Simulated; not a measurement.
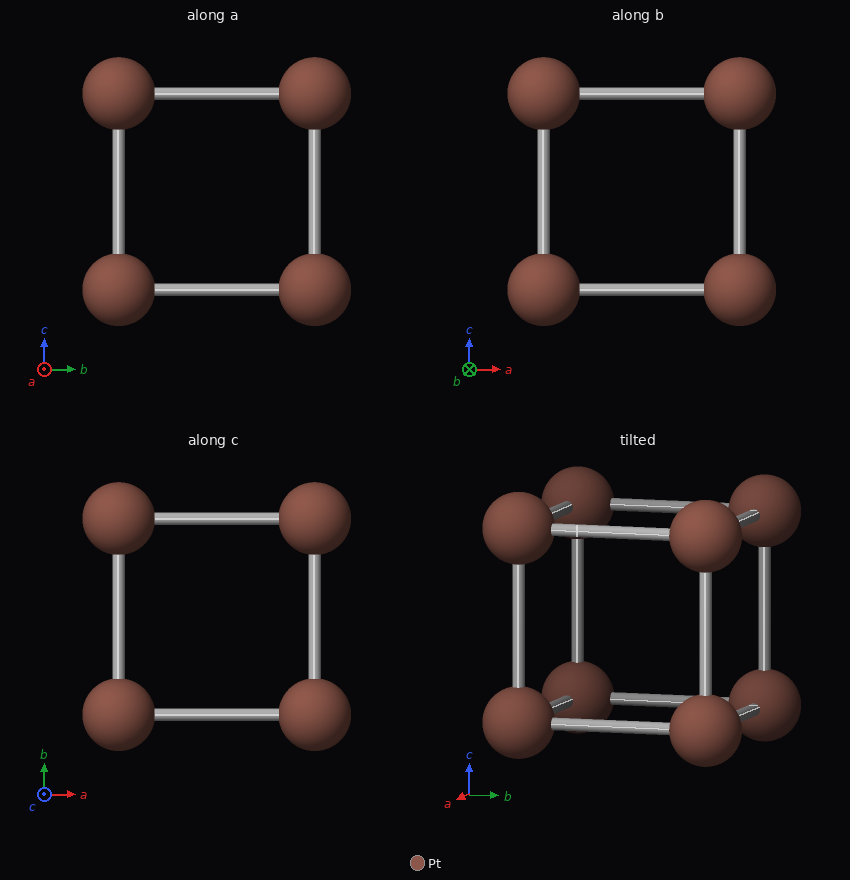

Drawn in the ball-and-stick manner and seen along the a axis, along the b axis, along the c axis and slightly off an axis. The parallelepiped is the conventional unit cell.

Lattice parameters: a = 2.6255 Å, b = 2.6255 Å, c = 2.6255 Å, α = 90.000°, β = 90.000°, γ = 90.000°.

Question: Reconstruct the structure as a CIF in P1 with every atom of the cell.

Answer:
```cif
data_structure
_symmetry_space_group_name_H-M 'P 1'
_symmetry_Int_Tables_number 1
_cell_length_a 2.6255
_cell_length_b 2.6255
_cell_length_c 2.6255
_cell_angle_alpha 90.000
_cell_angle_beta 90.000
_cell_angle_gamma 90.000
_cell_volume 18.10
loop_
_atom_site_label
_atom_site_type_symbol
_atom_site_fract_x
_atom_site_fract_y
_atom_site_fract_z
_atom_site_occupancy
Pt1 Pt 0.0000 0.0000 0.0000 1
```

Provenance: a structure type filled with this element by a generator (whether the element takes this form wasn't checked). Earlier steps of the study may have refined or changed the cell and positions. The program was used for an electronic-structure calculation on it.
